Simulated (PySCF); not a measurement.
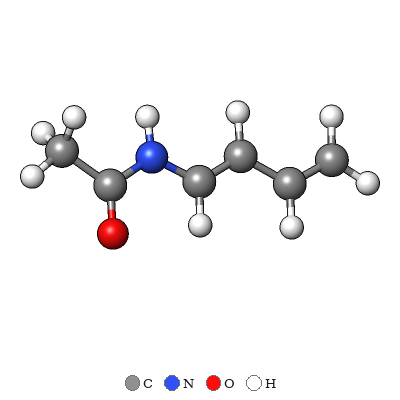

Structure of C₆H₉NO, SMILES C=C/C=C/NC(C)=O.

Simulated rotational absorption lines between 6 and 18 GHz at 2 K: rigid rotor with the equilibrium constants and dipole of one optimised conformer (PBE0-D3(BJ)/def2-SVP, PySCF 2.14.0), commonest isotopes; no centrifugal distortion, hyperfine structure, internal rotation or nuclear-spin weights; lines within 1 MHz of each other are summed.

> What are the rotational constants, and what kind of rotor is it?

Rotational constants A, B, C = 8.389, 0.7458, 0.6879 GHz; Ray's κ = −0.98, a near-prolate asymmetric top.

> Which dipole components drive the lines?

|μa|, |μb|, |μc| = 0.63, 3.42, 0.01 D; b-type lines carry 94 % of the intensity in this range.

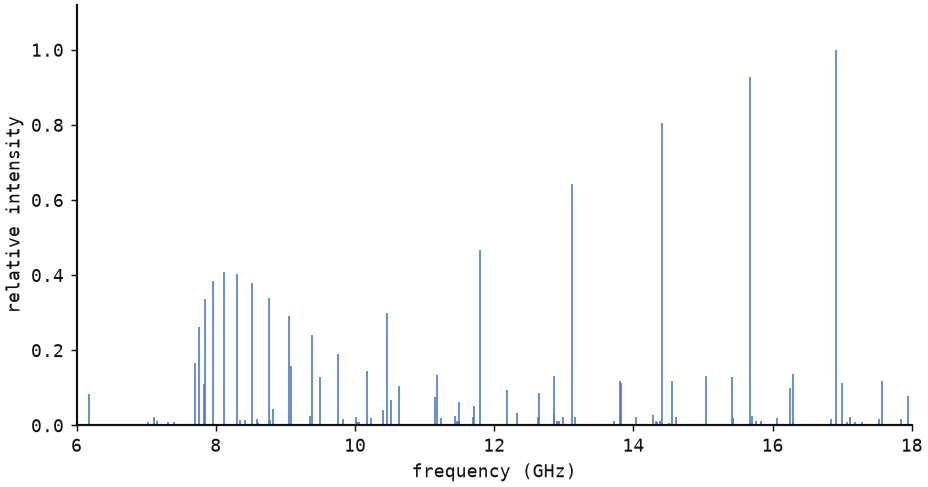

Note: coarse grid, loose stop and no frequency check, small forces are noise and the end may be a saddle.

Time and hardware: the PBE0-D3(BJ)/def2-SVP geometry optimisation behind this (17 atoms in its input) took 1.8 min of wall time on one thread (processor not recorded).
